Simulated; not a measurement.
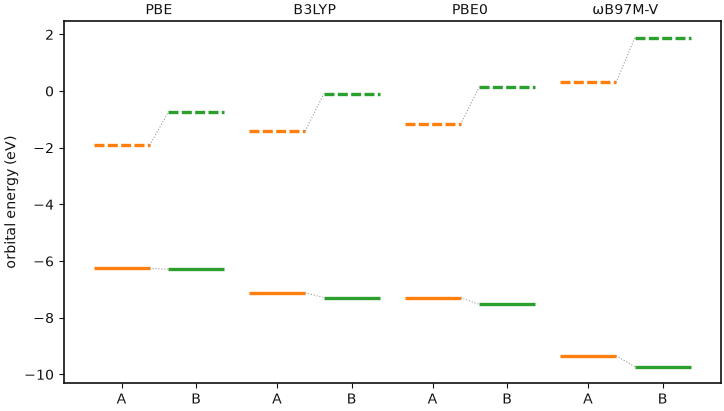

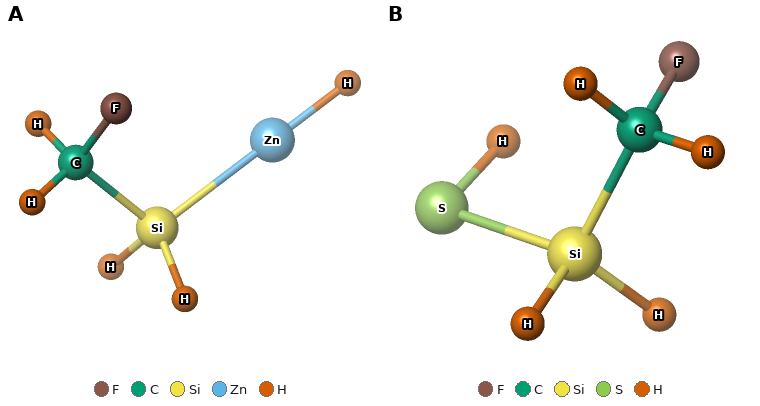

One change: A, CH₅FSiZn (SMILES FC[SiH2][ZnH]), becomes B, CH₅FSSi (SMILES FC[SiH2]S). ZnH on Si is replaced by SH. HOMO (solid) and LUMO (dashed) computed in def2-TZVPP at PBE0-D4/def2-TZVP geometries, both minima by their frequencies, gas phase. Empty levels above zero depend strongly on the basis.

**What does the change do to HOMO and LUMO?**

PBE: the HOMO falls by 0.03 eV, the LUMO rises by 1.17 eV, and the separation goes from 4.34 to 5.54 eV. B3LYP: the HOMO falls by 0.17 eV, the LUMO rises by 1.32 eV, and the separation goes from 5.70 to 7.19 eV. PBE0: the HOMO falls by 0.23 eV, the LUMO rises by 1.33 eV, and the separation goes from 6.12 to 7.68 eV. ωB97M-V: the HOMO falls by 0.39 eV, the LUMO rises by 1.57 eV, and the separation goes from 9.64 to 11.61 eV.

**Do the functionals agree on the effect?**

They agree on the direction for both levels; the HOMO shift lies between −0.39 and −0.03 eV and the LUMO shift between 1.17 and 1.57 eV, while the separations themselves differ by up to 6.1 eV between functionals.

Caveats: one conformer of each flexible molecule.
